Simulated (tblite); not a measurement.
## Run report: CHN, frequency calculation

- system: CHN (hydrogen cyanide), SMILES C#N
- method: GFN2-xTB harmonic vibrations, gas phase (tblite 0.8.0)

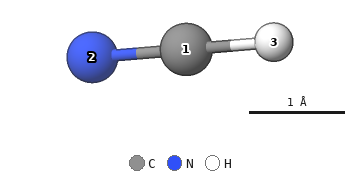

The structure (ball-and-stick view, seen at a tilt; atoms are numbered from 1 in the order of the input).

### The input
```
{"job": {"kind": "ir", "xc": "GFN2-xTB", "basis": "xTB"}, "charge": 0, "multiplicity": 1}
C     -0.018772    -0.002262    -0.008037
N      1.118531     0.022113    -0.021687
H     -1.076797    -0.024927     0.004618
```

The first line tells a small driver script what to run in tblite; the rest is the geometry in Å.

Run on 1 CPU thread, shared host.

Command:
```bash
OMP_NUM_THREADS=1 python <driver script> task.json out
```

### The program's output
```
mode    cm-1     km/mol
  1     776.5     10.30
  2     776.6     10.30
  3    2295.5     25.50
  4    3288.1      9.23
ZPE 42.687  H(298)-E 51.812  G(298)-E -8.127 kJ/mol  S 201.04 J/(mol K)
```

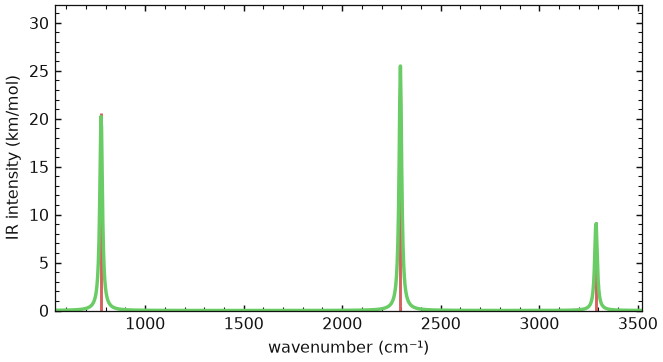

Harmonic infrared spectrum, unscaled: sticks (degenerate modes added up, dark ones marked on the axis) with a Lorentzian envelope of 16 cm⁻¹ full width, scaled to the tallest stick. 4 modes from 776 to 3288 cm⁻¹, none imaginary. The strongest line is at 2296 cm⁻¹ (26 km/mol). All modes, in cm⁻¹ (km/mol): 776 (10.3), 777 (10.3), 2296 (26), 3288 (9.2).

### Key numbers

```tsv
quantity	value
outcome	converged
total energy	−149.7733 eV
zero-point energy	10.2020 kcal/mol
peak memory	0.19 GiB
```

Timing: the GFN2-xTB harmonic vibrations run behind this (3 atoms in its input) took 0.06 s on one thread of Intel Xeon 6975P-C. The machine was shared with other jobs, which can slow a run.
